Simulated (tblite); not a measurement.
Geometry relaxation of C6H13FSi

The run: geometry relaxation of C6H13FSi, SMILES FCC1CC[SiH2]CC1. Method and program: GFN2-xTB geometry optimisation, gas phase (tblite 0.8.0).

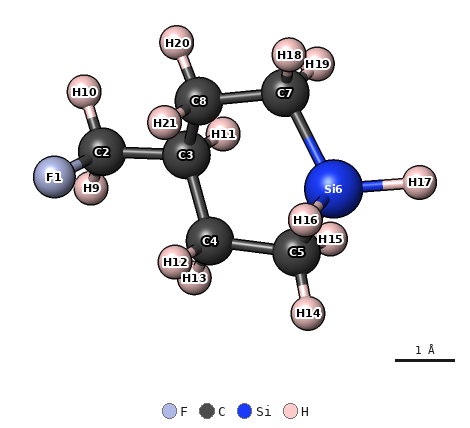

The structure as given in the input (ball-and-stick view, seen at a tilt; atoms are numbered from 1 in the order of the input).

### Input file
```
{"job": {"xc": "GFN2-xTB", "basis": "xTB", "kind": "relax"}, "charge": 0, "multiplicity": 1}
F      2.266500     0.139200     1.885700
C      2.402700     0.006200     0.532900
C      1.039800    -0.039400    -0.122900
C      0.289200     1.306800     0.121000
C     -1.034500     1.430100    -0.631000
Si    -2.235100     0.017800    -0.308100
C     -1.097500    -1.481200    -0.345000
C      0.239300    -1.253300     0.394500
H      3.010000     0.840600     0.181400
H      2.961600    -0.922800     0.364600
H      1.185900    -0.151300    -1.208500
H      0.100900     1.412000     1.207700
H      0.932800     2.136100    -0.154900
H     -1.508200     2.382400    -0.385500
H     -0.823100     1.467100    -1.711400
H     -2.836500     0.170400     1.054500
H     -3.284200    -0.060900    -1.343300
H     -1.618900    -2.348000     0.098900
H     -0.891500    -1.733400    -1.381800
H      0.847400    -2.161800     0.279300
H      0.044300    -1.139700     1.471400
```

The first line tells a small driver script what to run in tblite; the rest is the geometry in Å.

Launched with:
```bash
OMP_NUM_THREADS=1 python <driver script> task.json out
```

### Log
```
step      E/eV     max force
  0    -705.89044    1.118
  1    -705.93137    0.383
  2    -705.94178    0.185
  3    -705.94916    0.198
  4    -705.95638    0.219
  5    -705.96215    0.161
  6    -705.96536    0.112
  7    -705.96715    0.086
  8    -705.96822    0.066
  9    -705.96896    0.065
 10    -705.96958    0.063
 11    -705.97022    0.066
 12    -705.97085    0.061
 13    -705.97137    0.043
 14    -705.97176    0.037
 15    -705.97176    0.037
 16    -705.97194    0.031
 17    -705.97242    0.030
 18    -705.97256    0.030
 19    -705.97297    0.032
 20    -705.97320    0.030
 21    -705.97346    0.030
 22    -705.97370    0.031
 23    -705.97397    0.030
 24    -705.97424    0.032
 25    -705.97450    0.030
 26    -705.97478    0.040
 27    -705.97507    0.049
 28    -705.97533    0.043
 29    -705.97554    0.037
 30    -705.97568    0.030
 31    -705.97578    0.022
 32    -705.97584    0.022
 33    -705.97588    0.018
 34    -705.97592    0.013
 35    -705.97595    0.014
 36    -705.97597    0.013
 37    -705.97599    0.009
 38    -705.97600    0.009
 39    -705.97603    0.011
 40    -705.97605    0.016
 41    -705.97608    0.014
 42    -705.97609    0.007
 43    -705.97611    0.011
 44    -705.97613    0.012
 45    -705.97614    0.012
 46    -705.97615    0.007
 47    -705.97615    0.006
 48    -705.97616    0.006
 49    -705.97616    0.008
 50    -705.97617    0.009
 51    -705.97618    0.005
 52    -705.97618    0.004
 53    -705.97618    0.004
```

### Trajectory as extended XYZ (Å, eV, eV/Å), 5 of the 12 frames kept, from step=0 to step=53
```
21
Properties=species:S:1:pos:R:3:forces:R:3 step=0 energy=-705.89044
F     2.2665    0.1392    1.8857    0.1050   0.0840   0.3120
C     2.4027    0.0062    0.5329    0.1760  -0.2850  -0.0930
C     1.0398   -0.0394   -0.1229   -1.0170   0.3690  -0.2800
C     0.2892    1.3068    0.1210   -0.1020  -0.5620   0.6190
C    -1.0345    1.4301   -0.6310    0.1930   0.2920  -0.4950
Si   -2.2351    0.0178   -0.3081   -0.4340   0.0720   0.6070
C    -1.0975   -1.4812   -0.3450    0.1700  -0.4090   0.3820
C     0.2393   -1.2533    0.3945   -0.2930  -0.0840  -0.0190
H     3.0100    0.8406    0.1814    0.0080   0.2200  -0.0050
H     2.9616   -0.9228    0.3646   -0.0350  -0.0480   0.0240
H     1.1859   -0.1513   -1.2085    0.0210  -0.0120   0.1470
H     0.1009    1.4120    1.2077    0.0590  -0.1580  -0.4130
H     0.9328    2.1361   -0.1549    0.2340   0.0950  -0.1480
H    -1.5082    2.3824   -0.3855    0.1450   0.0340   0.0100
H    -0.8231    1.4671   -1.7114    0.0120   0.0460   0.2210
H    -2.8365    0.1704    1.0545    0.1170  -0.0520  -0.4300
H    -3.2842   -0.0609   -1.3433    0.1160   0.0140   0.1400
H    -1.6189   -2.3480    0.0989    0.3570   0.2380  -0.1800
H    -0.8915   -1.7334   -1.3818    0.1110  -0.1430  -0.1100
H     0.8474   -2.1618    0.2793    0.0090   0.1840  -0.0030
H     0.0443   -1.1397    1.4714    0.0500   0.1060  -0.2860
21
Properties=species:S:1:pos:R:3:forces:R:3 step=14 energy=-705.97176
F     2.2688    0.1426    1.8872    0.0190   0.0090   0.0040
C     2.3775    0.0014    0.5237    0.0080  -0.0080   0.0020
C     0.9956   -0.0344   -0.1292    0.0040   0.0060  -0.0100
C     0.2806    1.2960    0.1317    0.0000  -0.0230   0.0210
C    -1.0242    1.4501   -0.6458    0.0190   0.0160  -0.0130
Si   -2.2223    0.0206   -0.2807    0.0100   0.0140  -0.0010
C    -1.0891   -1.5031   -0.3457    0.0160  -0.0130  -0.0030
C     0.2238   -1.2519    0.3915    0.0010   0.0250   0.0120
H     2.9694    0.8529    0.1699    0.0020  -0.0160   0.0060
H     2.9266   -0.9312    0.3543    0.0160   0.0090  -0.0100
H     1.1602   -0.1477   -1.2071   -0.0290  -0.0030  -0.0200
H     0.0813    1.3804    1.2020   -0.0090  -0.0140   0.0120
H     0.9617    2.1114   -0.1371   -0.0310  -0.0180   0.0060
H    -1.4640    2.4163   -0.3984   -0.0330  -0.0030   0.0060
H    -0.8001    1.4824   -1.7139    0.0180  -0.0170  -0.0150
H    -2.8351    0.1696    1.0451    0.0310  -0.0010   0.0070
H    -3.2706   -0.0596   -1.3041    0.0000  -0.0010  -0.0020
H    -1.5703   -2.3793    0.0890   -0.0250   0.0020  -0.0020
H    -0.8701   -1.7573   -1.3845    0.0170   0.0020  -0.0230
H     0.8670   -2.1341    0.2963   -0.0280   0.0230   0.0080
H     0.0246   -1.1082    1.4553   -0.0060   0.0110   0.0140
21
Properties=species:S:1:pos:R:3:forces:R:3 step=28 energy=-705.97533
F     2.2881    0.1417    1.8770    0.0190   0.0040  -0.0130
C     2.3813    0.0005    0.5122   -0.0170  -0.0060  -0.0140
C     0.9917   -0.0343   -0.1255   -0.0310   0.0050   0.0120
C     0.2727    1.2923    0.1456   -0.0100   0.0050  -0.0090
C    -1.0188    1.4492   -0.6541   -0.0090  -0.0030   0.0000
Si   -2.2168    0.0203   -0.2913   -0.0090   0.0030   0.0140
C    -1.0847   -1.5038   -0.3537   -0.0030   0.0050  -0.0020
C     0.2160   -1.2462    0.4040   -0.0120  -0.0010  -0.0040
H     2.9694    0.8513    0.1509   -0.0020  -0.0070   0.0100
H     2.9291   -0.9312    0.3344    0.0070   0.0010   0.0000
H     1.1393   -0.1481   -1.2069   -0.0040   0.0050   0.0290
H     0.0565    1.3619    1.2142   -0.0040  -0.0130  -0.0140
H     0.9513    2.1150   -0.1024    0.0080  -0.0070   0.0020
H    -1.4709    2.4121   -0.4145    0.0150   0.0050  -0.0030
H    -0.7767    1.4778   -1.7187    0.0070  -0.0020   0.0050
H    -2.7893    0.1696    1.0543   -0.0060  -0.0030  -0.0380
H    -3.2787   -0.0587   -1.3027    0.0240   0.0030   0.0350
H    -1.5780   -2.3779    0.0727    0.0200  -0.0040  -0.0080
H    -0.8476   -1.7554   -1.3895    0.0010  -0.0040   0.0030
H     0.8568   -2.1311    0.3306    0.0030   0.0110   0.0030
H     0.0003   -1.0880    1.4631    0.0020   0.0050  -0.0100
21
Properties=species:S:1:pos:R:3:forces:R:3 step=38 energy=-705.97600
F     2.2993    0.1412    1.8735    0.0030   0.0000  -0.0090
C     2.3809   -0.0002    0.5080   -0.0030  -0.0020  -0.0060
C     0.9877   -0.0338   -0.1216    0.0010   0.0020   0.0020
C     0.2697    1.2925    0.1494    0.0000  -0.0030   0.0010
C    -1.0173    1.4501   -0.6566    0.0020  -0.0010   0.0020
Si   -2.2138    0.0202   -0.2915    0.0000   0.0020  -0.0020
C    -1.0830   -1.5050   -0.3560    0.0030   0.0010   0.0030
C     0.2130   -1.2451    0.4080    0.0030   0.0040   0.0000
H     2.9671    0.8505    0.1435    0.0000  -0.0060   0.0030
H     2.9276   -0.9320    0.3262    0.0020   0.0040  -0.0010
H     1.1319   -0.1473   -1.2030    0.0010   0.0010   0.0070
H     0.0461    1.3566    1.2165    0.0050   0.0060  -0.0020
H     0.9518    2.1143   -0.0920   -0.0050  -0.0020   0.0060
H    -1.4668    2.4152   -0.4215   -0.0020  -0.0020  -0.0010
H    -0.7696    1.4756   -1.7199    0.0010  -0.0050   0.0020
H    -2.7880    0.1695    1.0513   -0.0060   0.0000   0.0000
H    -3.2791   -0.0579   -1.2956   -0.0030  -0.0010  -0.0070
H    -1.5737   -2.3822    0.0661   -0.0020   0.0010  -0.0010
H    -0.8411   -1.7546   -1.3913    0.0010   0.0060   0.0010
H     0.8569   -2.1280    0.3408   -0.0040   0.0020   0.0040
H    -0.0087   -1.0827    1.4651    0.0040  -0.0060  -0.0010
21
Properties=species:S:1:pos:R:3:forces:R:3 step=53 energy=-705.97618
F     2.3094    0.1401    1.8703   -0.0020   0.0010  -0.0010
C     2.3829   -0.0008    0.5045    0.0010  -0.0010  -0.0010
C     0.9870   -0.0332   -0.1185    0.0000   0.0010   0.0000
C     0.2688    1.2925    0.1535    0.0000   0.0010   0.0000
C    -1.0170    1.4485   -0.6548   -0.0010   0.0000   0.0000
Si   -2.2160    0.0203   -0.2919   -0.0030   0.0010   0.0010
C    -1.0826   -1.5029   -0.3543    0.0000   0.0000   0.0000
C     0.2124   -1.2440    0.4118    0.0010   0.0000   0.0010
H     2.9680    0.8493    0.1371    0.0010  -0.0010   0.0000
H     2.9278   -0.9328    0.3192    0.0030   0.0000  -0.0020
H     1.1283   -0.1465   -1.2002   -0.0020   0.0000   0.0000
H     0.0452    1.3574    1.2205   -0.0010   0.0000  -0.0010
H     0.9498    2.1151   -0.0875    0.0020   0.0010   0.0010
H    -1.4666    2.4147   -0.4250    0.0000   0.0000   0.0010
H    -0.7664    1.4688   -1.7176    0.0000   0.0030   0.0010
H    -2.7989    0.1696    1.0474    0.0000   0.0000  -0.0040
H    -3.2763   -0.0590   -1.3022    0.0030   0.0000   0.0000
H    -1.5732   -2.3824    0.0633   -0.0010   0.0000   0.0020
H    -0.8377   -1.7478   -1.3899   -0.0010  -0.0030  -0.0010
H     0.8554   -2.1275    0.3448    0.0020  -0.0010   0.0010
H    -0.0091   -1.0825    1.4689   -0.0010   0.0000   0.0010
```

### Results in brief

```tsv
quantity	value
outcome	converged
total energy	−705.9762 eV
hardware	1 CPU thread, shared host
peak memory	0.19 GiB
```

Timing: the GFN2-xTB geometry optimisation behind this (21 atoms in its input) took 0.34 s of wall time on one thread of Arm Neoverse V2. The machine was shared with other jobs.
